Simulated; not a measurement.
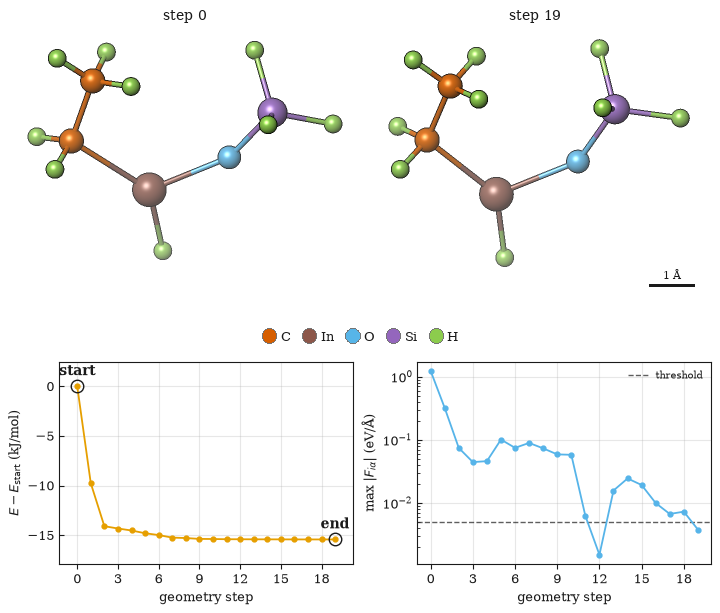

First and last geometry of a relaxation of C2H9InOSi, with the history of the run. The picture is a ball-and-stick view, seen at a tilt.

The start comes from GFN2-xTB.

Computed with an electronic-structure code, RKS PBE0-D4/def2-TZVP. Set-up: force threshold 0.005 eV/Å; at most 150 steps.

> Read the history and describe the run.

It converged. After 19 geometry steps the energy has fallen by 15.4 kJ/mol. Largest force component: 1.2 eV/Å at the start, 0.0038 eV/Å at the end. The forces were under the threshold at step 12 (counted from 0), but the run went on from there. The largest move after the best rigid fit is that of an H atom, 0.58 Å. By element the largest moves are H 0.58 Å, C 0.26 Å, Si 0.22 Å, In 0.12 Å, O 0.12 Å. Near-neighbour distances that change, for instance: C–In 2.260 → 2.149 Å, H–In 1.744 → 1.708 Å, H–Si 1.465 → 1.490 Å, In–O 1.979 → 2.004 Å. Among the angles between lasting bonds that change: In–O–Si 152.2° → 145.3°, C–C–In 109.0° → 113.9°, O–Si–H 106.5° → 110.5°. The run took about 40 s of wall time on a shared GPU.

Hardware used: one NVIDIA H100 GPU, with 2 threads of AMD EPYC 7R13. The host and GPU were shared, and the program was a development build.
